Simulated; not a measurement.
**What do other settings change for twisted fluorographene bilayer, 53.99° (728 atoms)?**

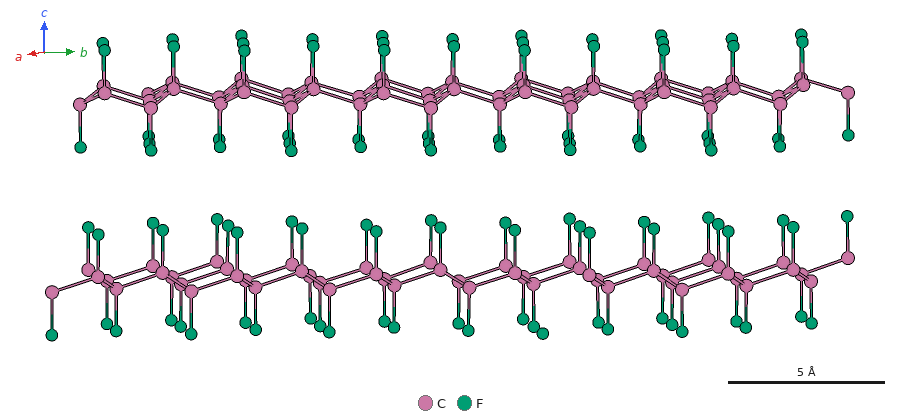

The cell (carbon pink, fluorine teal). Drawn is a slice 6 Å thick, seen along the normal of the bc plane. Bonds to atoms that aren't drawn are left out.

The cell holds 728 atoms: 364 C and 364 F. Cell: a = 24.802 Å, b = 24.802 Å, c = 25.140 Å, α = 90.0°, β = 90.0°, γ = 120.0°. It derives from CF (fluorographene). Fluorographene (a = 2.6 Å) under fluorographene (a = 2.6 Å), bilayer, commensurate cell of 91 unit cells a layer, twist 53.99 deg; facing planes 2.66 Å apart; 16 Å of vacuum; layers as built, displaced by a Gaussian of 0.01 Å. Regions: layer 1, 364 atoms (182 C and 182 F); layer 2, 364 atoms (182 C and 182 F). Vacuum lies along c.

Geometry: as built.

Reference run: Kohn-Sham DFT, PBE+D4, PAW (set soft_2), plane waves, cutoff 420 eV, Γ point, fermi-dirac smearing of 0.025 eV.

| Item | Value |
| --- | --- |
| r.m.s. force component | 0.3813 eV/Å |
| gap (highest filled to lowest empty level) | 3.034 eV |
| SCF cycles | 10 |
| time | 23 s on 1 × NVIDIA GB200 with 32 threads of Arm Neoverse V2, shared host |

Q: Estimate how much each variant changes the results, and its time and memory.
- functional r2SCAN+D4 (500 eV)
- functional LDA (no dispersion)
- functional HSE06+D4, support functions
- functional PBEsol+D4
- functional PBE0+D4, support functions

Each row is set against the plane-wave reference (Kohn-Sham DFT, PBE+D4, PAW (set soft_2), plane waves; r.m.s. force component 0.381 eV/Å). Times are for 1 × NVIDIA GB200 with 32 threads of Arm Neoverse V2, shared host. The reference's time includes grids, which some other runs skip.

```csv
run,"Δ force, r.m.s. (meV/Å)",share of r.m.s. force (%),Δ gap (eV),cycles,time,host memory (GiB),planned on the GPU (GiB)
reference,-,-,-,10,23 s,7.8,70
functional r2SCAN+D4 (500 eV),154,40.3,0.450,10,32 s,9.6,93
functional LDA (no dispersion),336,88.1,-0.191,10,19 s,7.6,71
"functional HSE06+D4, support functions",383,100,1.74,18,95 s,14,56
functional PBEsol+D4,158,41.5,-0.139,10,21 s,7.7,70
"functional PBE0+D4, support functions",377,98.8,2.50,20,1.9 min,14,57
```

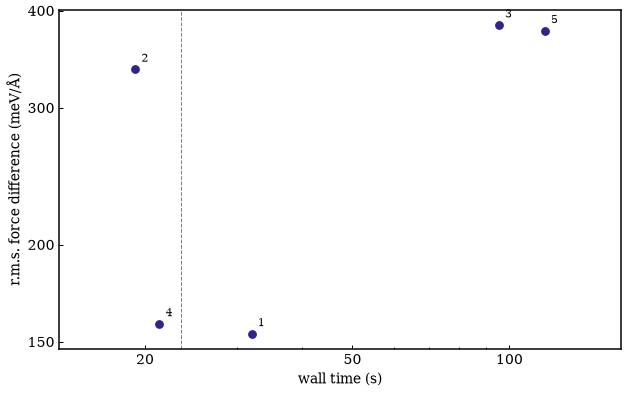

Force difference from the reference against wall time; the dashed line marks the reference's time. Points: 1 functional r2SCAN+D4 (500 eV); 2 functional LDA (no dispersion); 3 functional HSE06+D4, support functions; 4 functional PBEsol+D4; 5 functional PBE0+D4, support functions.

Among the changes of functional, dispersion, potentials or spin set against this reference that can be judged, functional LDA (no dispersion) moves the forces most, by 336 meV/Å r.m.s. (88 %). Left aside, for changing more than the model or being in doubt: functional HSE06+D4, support functions (383 meV/Å) and functional PBE0+D4, support functions (377 meV/Å). The gap changes by +1.74 eV with HSE06 (besides, the parameters of the dispersion term change with the functional, the program derives a nominal cutoff of 631 eV for this run, against the reference's 420 and the basis becomes support functions). 

[Logs are printed without paths, hosts, clocks, repeated set-up lines and the standing remarks that a program may print on its own settings, such as how far it seeks lower states.]

[Hosts, paths, dates, database ids (printed as entryN), source tags and the programs' standing remarks are cut or masked in the printed files.]
